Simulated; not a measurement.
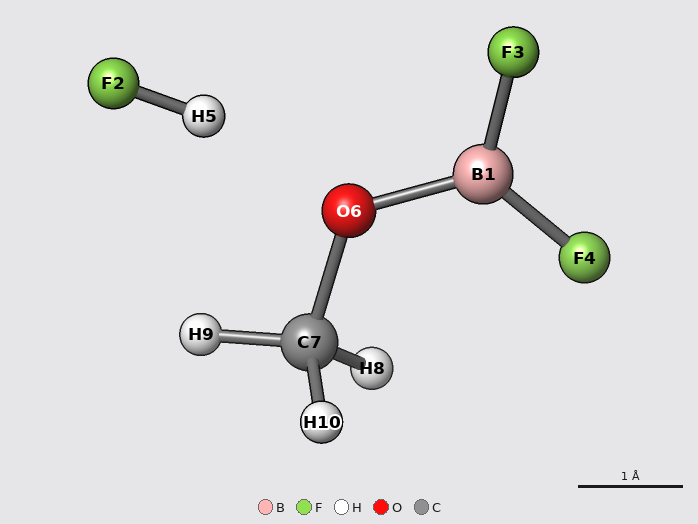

Atoms carry their numbers in the input. The computed structure is the end point of a PBE0-D4/def2-TZVP optimisation.

Q: How are the neighbours of atom 6 arranged?

A: O6 has 2 neighbours (B1 at 1.35, C7 at 1.43 Å); the arrangement is bent.

Q: How are the neighbours of atom 7 arranged?

A: C7 has 4 neighbours (O6 at 1.43, H8 at 1.09, H9 at 1.09, H10 at 1.09 Å); the arrangement is tetrahedral.

Q: Describe the coordination of atom 1.

A: B1 has 3 neighbours (F3 at 1.31, F4 at 1.32, O6 at 1.35 Å); the arrangement is trigonal planar.

Q: What is the dihedral angle F4–B1–O6–C7?

A: 1° in size, that is syn (eclipsed).

The PBE0-D4/def2-TZVP run behind this (10 atoms in its input) took 51 s on 8 threads of Arm Neoverse V1. The host was shared, so the time is rough. The program was a development build.
